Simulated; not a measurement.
## Electronic structure of CH₄Ga₂ in real space

Input

```
crystal:
  periodic: [false, false, false]
  atoms:
    - {symbol: C, position_ang: [0.342402, -1.266712, -0.512040]}
    - {symbol: Ga, position_ang: [1.748458, -0.836867, -1.895847]}
    - {symbol: Ga, position_ang: [2.593373, 0.485963, -4.016992]}
    - {symbol: H, position_ang: [0.693952, -2.031674, 0.208378]}
    - {symbol: H, position_ang: [0.072157, -0.343736, 0.043679]}
    - {symbol: H, position_ang: [-0.575481, -1.638098, -1.015348]}
    - {symbol: H, position_ang: [0.939505, 0.494932, -3.038455]}
basis:
  gaussian:
    orbitals: def2-TZVPD
hamiltonian:
  xc: pbe0
output: {forces: true, orbitals: {seedname: orbitals}}
```

Command:

```sh
dft run input.yaml --threads 2 --pin off --max-ram 4350MiB --events-out events.jsonl --progress --plain --runs-dir runs
```

Geometry: PBE-D3(BJ)/def2-SVP.

Theory: isolated molecule in a Gaussian basis; Kohn-Sham density functional theory, functional PBE0.

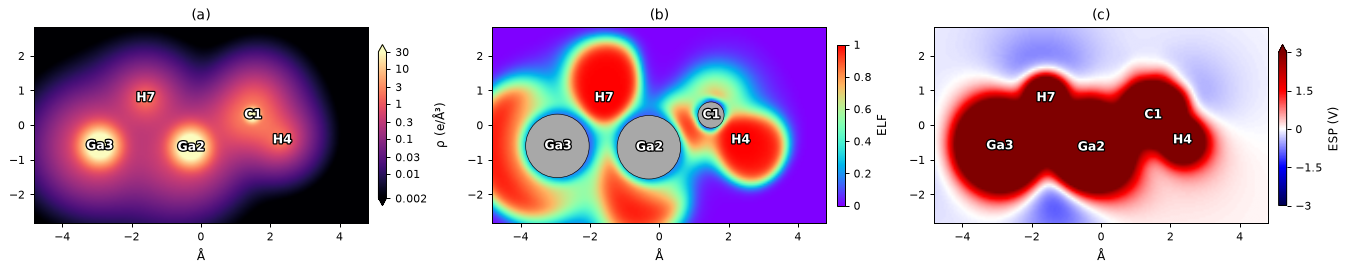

Figure 1. (a) total electron density; (b) ELF; (c) electrostatic potential on the plane of atoms Ga2, Ga3 and H7. Grey discs cover the atomic cores in the ELF map.

**Describe what can be read from this map.**

- Atoms in the plane: C, Ga and H.
- C–Ga (2.02 Å): ρ is about 0.72 e/Å³ halfway; the ELF peaks at about 0.90 in the valence shell of C, 0.7 Å from its nucleus, and is about 0.60 at the midpoint.
- Ga–Ga (2.64 Å): ρ is about 0.3 e/Å³ halfway; the ELF reaches about 0.50 near the midpoint.
- C–H (1.11 Å): ρ at the midpoint is about 1.9 e/Å³; the ELF climbs to about 1 towards the hydrogen, as it does in any bond to H: an ordinary covalent bond to hydrogen.
- Ga–H (1.92 Å): ρ at the midpoint is about 0.43 e/Å³; the ELF climbs to about 1 towards the hydrogen.
- In this plane, outside the dense part of the molecule, the potential is most negative (−0.9 V) near H7.

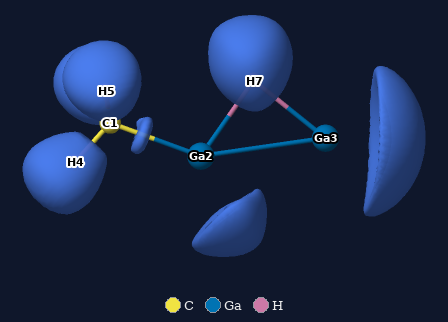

Figure 2. Isosurface of the ELF at 0.85 (blue), seen at a tilt. Core shells and regions of very low density are left out.

**Identify the bonds, lone pairs and shells in this picture.**

The surface consists of four regions around hydrogen nuclei, one lobe of the valence shell of C pointing towards Ga (polar bonds) and two lobes on Ga, pointing away from the bonds (lone pairs).

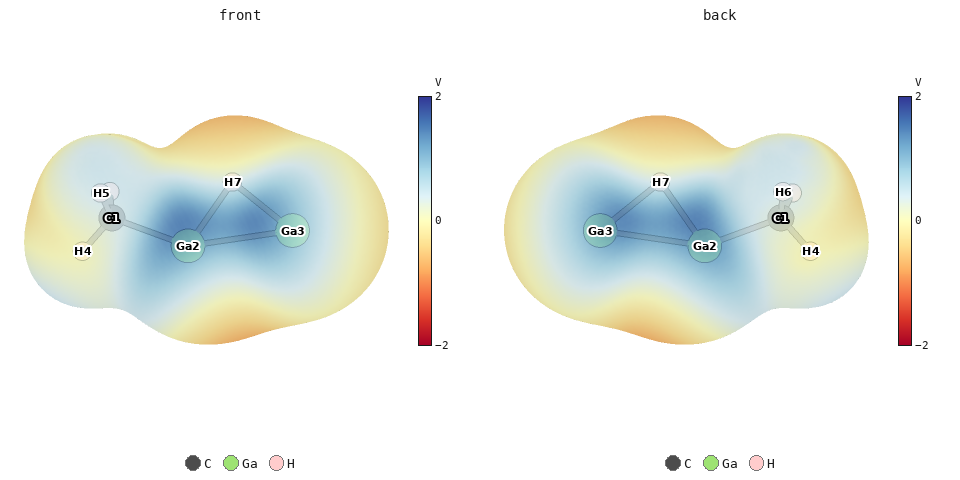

Figure 3. The electrostatic potential painted on the density surface at 0.001 e/bohr³, seen from the front and from behind; the colour scale runs from red (negative) to blue (positive).

**Which sites attract a positive test charge, and which a negative one?**

A positive charge is drawn to the negative regions and a negative charge to the positive ones. The most negative region (about −0.7 V) lies over H7, the most positive (about +1.5 V) over Ga2 and Ga3.

**What dipole moment does the calculation give?**

Its dipole moment is 0.42 D.

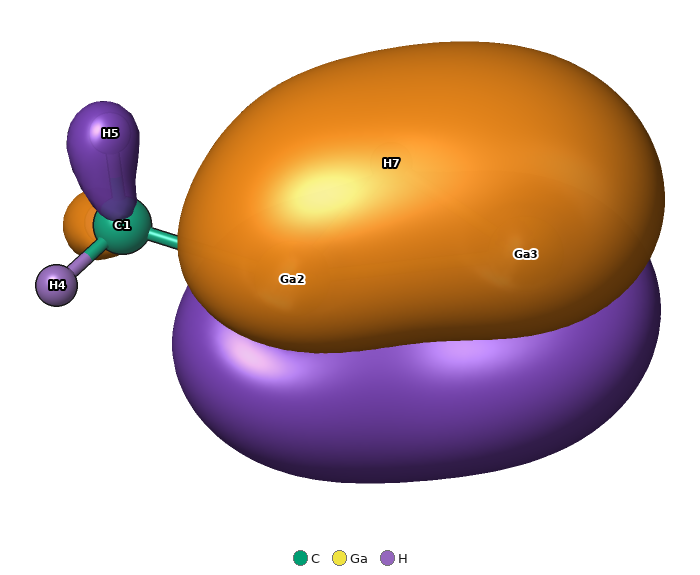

Figure 4. The LUMO at ±0.06 Å⁻³ᐟ² (orange and purple are the two phases), seen at a tilt.

**What is the character of this orbital?**

It lies mainly on Ga3 (about 50 %) and Ga2 (about 40 %); π-bonding across Ga3–Ga2. Its energy is −2.49 eV.

Time and hardware: the run behind this (7 atoms in its input) took 3.9 s (wall time) on 2 threads of Intel Xeon 6975P-C (Granite Rapids). The host was shared with other jobs. The program was a development build.
